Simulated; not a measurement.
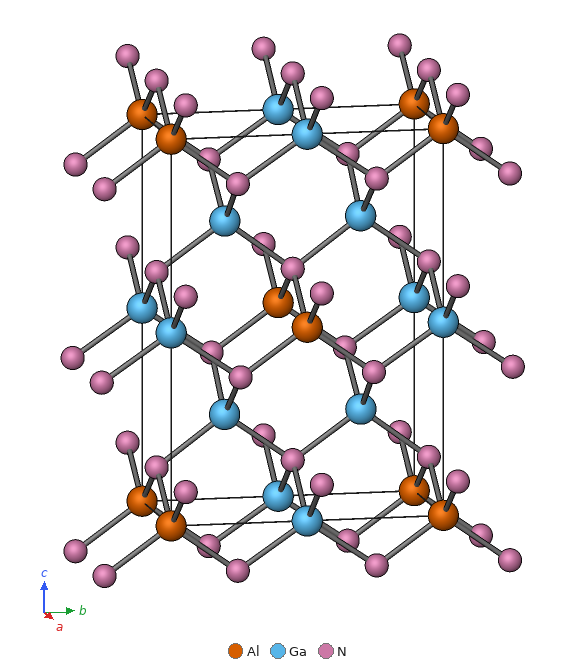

The figure gives a ball-and-stick picture of the atoms, viewed slightly off an axis. The frame is the conventional unit cell; atoms at its boundary are shown with their periodic copies. Some neighbours outside the box are added.

AlGa$_{3}$N$_{4}$, space group Amm2 (No. 38), a = 3.16 Å, b = 6.32 Å, c = 8.93 Å, α = 90.00°, β = 90.00°, γ = 90.00°.

Setup: difference of finished runs, DFT, r2SCAN, plane waves, PAW; a cutoff energy of 500 eV.

### Does it come out as a metal, or with a gap?

A semiconductor at this level, with a gap of 2.69 eV.

The cell started as a structure type filled with these elements by a generator (whether the compound takes this form wasn't checked). Earlier steps of the study may have refined or changed the cell and positions. The program was used for an electronic-structure calculation on it.
